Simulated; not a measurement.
# Electronic density of states of amorphous 35Lu₂O₃-65HfO₂ (mol %)

Amorphous 35Lu₂O₃-65HfO₂ (mol %). The cell has 63 atoms. It was melted and quenched with a classical force field, with Er and Zr in place of Lu and Hf, then relaxed with the functional used here. Calculated with the LDA functional (a plane-wave cutoff of 420 eV and the Γ point alone). The curves show what each element contributes.

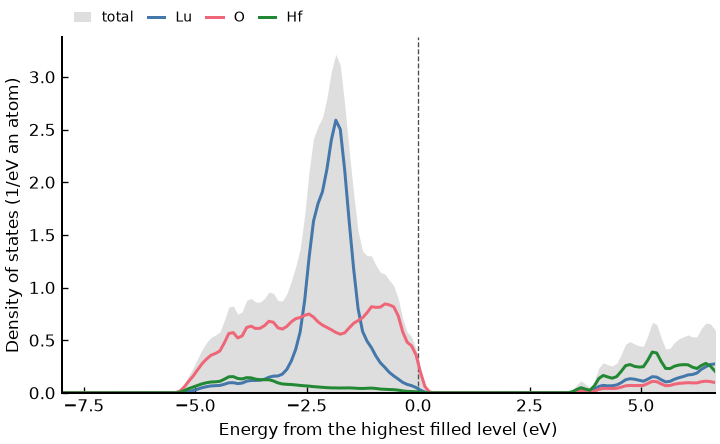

The gap between the highest filled and the lowest empty level is 3.7 eV. Only the Γ point was run; other k-points may narrow this a little. The uppermost 1.5 eV of filled states are mostly O p (about 65 %), then Lu f (30 %). In the first eV above the gap, Hf d has the largest share (about 50 %). Gaps from LDA are as a rule too small. Spin–orbit coupling is left out. Another cell of the same composition would give somewhat different levels, above all at the edges of the gap, where single levels can stand apart from the rest.

Measured cost: 23 s on 4 threads of Arm Neoverse V2, shared host (SCF and DOS, LDA, Lu12Hf11O40, 63 atoms, k-mesh 1×1×1, cutoff 420 eV).
